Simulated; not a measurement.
```sh
dft run in.yaml --threads 2 --pin off --events-out ev --progress --plain --max-ram 4352MiB
```

```yaml
crystal:
  periodic: [false, false, false]
  atoms:
    - {symbol: O, position_ang: [1.169004, 1.621977, -0.927110]}
    - {symbol: B, position_ang: [0.828787, 0.961668, 0.161377]}
    - {symbol: O, position_ang: [-0.089133, -0.128529, 0.094022]}
    - {symbol: Si, position_ang: [-1.034533, -1.325795, 0.343194]}
    - {symbol: H, position_ang: [0.801490, 1.376415, -1.782080]}
    - {symbol: H, position_ang: [1.249699, 1.220918, 1.238412]}
    - {symbol: H, position_ang: [-2.449582, -1.045329, 0.620914]}
    - {symbol: H, position_ang: [-0.475732, -2.681325, 0.251268]}
basis:
  gaussian: {orbitals: def2-TZVPP}
total_charge: 1
hamiltonian: {xc: {name: wB97M-V}}
```

What structure does this define?

It has 8 atoms: 1 boron, 4 hydrogen, 2 oxygen and 1 silicon (BH4O2Si(+)). The point group is Cs. Coordination, clear cases only: 1 O bent; 1 B trigonal planar; 1 Si trigonal planar.

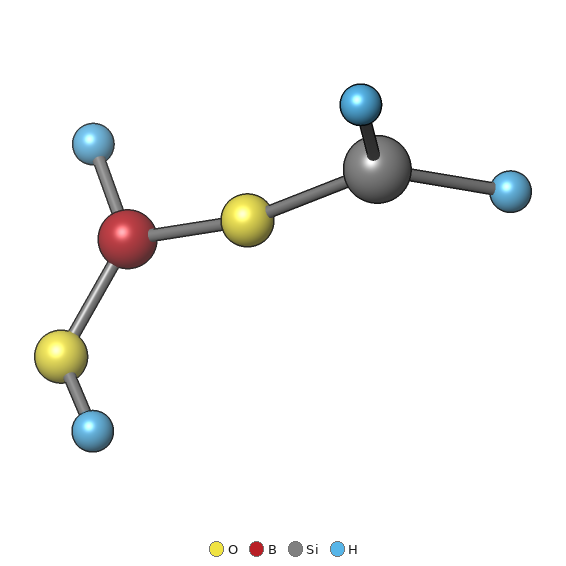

Timing: the wB97M-V/def2-TZVPP run behind this (8 atoms in its input) took 8 s (wall time) on 2 threads of Arm Neoverse V2. The host was shared with other jobs. The program was a development build.
